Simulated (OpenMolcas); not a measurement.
**CH3FSn (SMILES [CH3][Sn][F]) at CCSD(T)/LANL2DZ (core potential)**

What is the energy change on altering one bond length of CH3FSn at CCSD(T)/LANL2DZ (core potential)? 

The results are computed with OpenMolcas 26.06.

8 further runs of the same task are left out: 1 that didn't finish, 7 set aside as unsound or not needed.

## Step 1: The structure to begin with

CH3FSn has 6 atoms, charge 0, and is taken as a singlet. SMILES: `[CH3][Sn][F]`. The shape is that of a PBE0-D4/def2-TZVP optimisation.

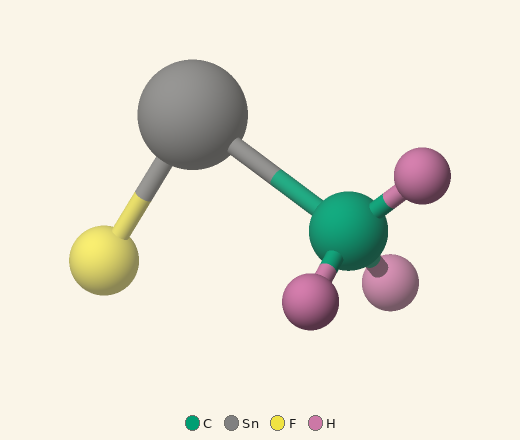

Viewed from a chosen angle; carbon teal, tin grey, fluorine yellow, hydrogen pink.

## Step 2: The energy at CCSD(T)/LANL2DZ (core potential)

Contents of struct.xyz:

```xyz
6

C     -0.389800     0.421200    -0.282900
Sn     0.257100    -0.620500     1.513600
F      1.621600    -1.634100     0.554100
H     -0.684900    -0.317800    -1.033900
H      0.458100     0.979400    -0.691900
H     -1.220000     1.107700    -0.105200
```

Contents of run.inp:

```
&gateway
 coord = struct.xyz
 basis = LANL2DZ
 group = NoSym

&seward

&scf
 prorbitals = 1 2

&rasscf
 fileorb = $Project.ScfOrb
 spin = 1
 nactel = 0 0 0
 inactive = 11
 ras2 = 0
 outorbitals = Canonical
 orblisting = Nothing

&motra
 jobiph
 frozen = 2

&ccsdt
 cct
 triples = 2
 iterations = 50
 extrapolation = 5 4
```

Launch:

```bash
$ export MOLCAS_MEM=1860
$ pymolcas run.inp > run.log
```

Log:

```text
--- Start Module: gateway ---
[...]
--- Stop Module: gateway /rc=_RC_ALL_IS_WELL_ ---
[...]
      Basis functions           32
[...]
       Convergence after  10 Iterations
[...]
::    Total SCF energy                               -142.3384840275
[...]
      Total spin, S                                     0.0000000000
[...]
      Number of active orbitals                  0
[...]
      Spin quantum number                      0.0
[...]
      Active orbitals                            0
[...]
      Number of CSFs                             1
[...]
      Number of root(s) required                 1
[...]
      Convergence after  4 iterations
[...]
      Natural orbitals and occupation numbers for root  1
      ************************************************************************************************************************
      *                                                    Final results                                                     *
      ************************************************************************************************************************
[...]
::    RASSCF root number  1 Total energy:   -142.33848403
[...]
      Total electronic charge=   22.000000
      Total            charge=   -0.000000
[...]
      Dipole Moment (debye):
      Origin of the operator (angstrom)=    0.3606   -0.6406    1.2134
                   X= -2.5550E+00               Y=  1.9394E+00               Z=  1.6425E+00           Total=  3.6038E+00
      Quadrupole Moment (debye*angstrom):
[...]
--- Start Module: motra ---
[...]
      *** WARNING: Default frozen orbitals is overwritten by user input.
      *** Default values:   2
[...]
--- Stop Module: motra /rc=_RC_ALL_IS_WELL_ ---
--- Start Module: ccsdt ---
[...]
      Convergence after                    15  Iterations
      Total energy (diff) :    -142.60509808      -0.00000007
[...]
 METHOD                       : CCSD+T(CCSD)+<T3(1)WT1> = CCSD(T)
[...]
       CCSD     =      -142.6050980791540
[...]
--- Stop Module: ccsdt /rc=_RC_ALL_IS_WELL_ ---
[...]
```

Run time: 3.9 s. Hardware: 1 thread of Arm Neoverse V2, shared host; peak memory 0.37 GiB.

## Step 3: The distorted shape at the same level

Contents of struct.xyz:

```xyz
6

C     -0.305012     0.477019    -0.323799
Sn     0.341888    -0.564681     1.472701
F      1.706388    -1.578281     0.513201
H     -0.600112    -0.261981    -1.074799
H      0.458100     0.979400    -0.691900
H     -1.135212     1.163519    -0.146099
```

Contents of run.input:

```
&GATEWAY
  Coord=struct.xyz
  Basis=LANL2DZ
  Group=NoSym

&SEWARD

&SCF
  PrOrbitals=1 2

&RASSCF
  FileOrb=$Project.ScfOrb
  Spin=1
  Nactel=0 0 0
  Inactive=11
  Ras2=0
  OutOrbitals=Canonical
  OrbListing=Nothing

&MOTRA
  JobIph
  Frozen=2

&CCSDT
  CCT
  Triples=2
  Iterations=50
  Extrapolation=5 4
```

Launch:

```bash
$ export MOLCAS_MEM=1860
$ pymolcas run.input > run.log
```

Log:

```text
--- Start Module: gateway ---
[...]
--- Stop Module: gateway /rc=_RC_ALL_IS_WELL_ ---
[...]
      Basis functions           32
[...]
       Convergence after  11 Iterations
[...]
::    Total SCF energy                               -142.3299375672
[...]
      Total spin, S                                     0.0000000000
[...]
      Number of active orbitals                  0
[...]
      Spin quantum number                      0.0
[...]
      Active orbitals                            0
[...]
      Number of CSFs                             1
[...]
      Number of root(s) required                 1
[...]
      Convergence after  4 iterations
[...]
      Natural orbitals and occupation numbers for root  1
      ************************************************************************************************************************
      *                                                    Final results                                                     *
      ************************************************************************************************************************
[...]
::    RASSCF root number  1 Total energy:   -142.32993757
[...]
      Total electronic charge=   22.000000
      Total            charge=   -0.000000
[...]
      Dipole Moment (debye):
      Origin of the operator (angstrom)=    0.4448   -0.5852    1.1728
                   X= -2.5193E+00               Y=  1.9986E+00               Z=  1.5793E+00           Total=  3.5827E+00
      Quadrupole Moment (debye*angstrom):
[...]
--- Start Module: motra ---
[...]
      *** WARNING: Default frozen orbitals is overwritten by user input.
      *** Default values:   2
[...]
--- Stop Module: motra /rc=_RC_ALL_IS_WELL_ ---
--- Start Module: ccsdt ---
[...]
      Convergence after                    15  Iterations
      Total energy (diff) :    -142.59336530      -0.00000006
[...]
 METHOD                       : CCSD+T(CCSD)+<T3(1)WT1> = CCSD(T)
[...]
       CCSD     =      -142.5933653027351
[...]
--- Stop Module: ccsdt /rc=_RC_ALL_IS_WELL_ ---
[...]
```

Run time: 3.9 s. Hardware: 1 thread of Arm Neoverse V2, shared host; peak memory 0.37 GiB.

## Step 4: What came out

Level: CCSD(T)/LANL2DZ (core potential), 2 core orbitals frozen.

| quantity | value |
| --- | --- |
| first shape: total energy | -142.61007 Eh |
| first shape: dipole moment (mean-field density) | 3.60 D |
| first shape: HOMO energy (Hartree–Fock orbitals) | -9.00 eV |
| first shape: LUMO energy (Hartree–Fock orbitals) | 0.10 eV |
| first shape: HOMO–LUMO gap (Hartree–Fock orbitals) | 9.10 eV |
| first shape: correlation energy (2 core orbitals frozen) | -271.6 mEh |
| first shape: (T) correction | -4.97 mEh |
| distorted shape: total energy | -142.59823 Eh |
| distorted shape: dipole moment (mean-field density) | 3.58 D |
| distorted shape: HOMO energy (Hartree–Fock orbitals) | -8.98 eV |
| distorted shape: LUMO energy (Hartree–Fock orbitals) | 0.10 eV |
| distorted shape: HOMO–LUMO gap (Hartree–Fock orbitals) | 9.08 eV |
| distorted shape: correlation energy (2 core orbitals frozen) | -268.3 mEh |
| distorted shape: (T) correction | -4.86 mEh |
| energy change with the C1–H5 bond shortened from 1.094 to 0.985 Å | 0.322 eV |

What this shows: With the C1–H5 bond shortened from 1.094 to 0.985 Å the energy rises by 0.32 eV (31.1 kJ/mol). The first shape isn't relaxed at this level, so the change isn't measured from a minimum. Mulliken charges (first shape) of the mean-field density run from -1.07 on C1 to +1.13 on Sn2. The triples (first shape) make up 1.8 % of the correlation energy. Mulliken charges (distorted shape) of the mean-field density run from -1.10 on C1 to +1.13 on Sn2. The triples (distorted shape) make up 1.8 % of the correlation energy.
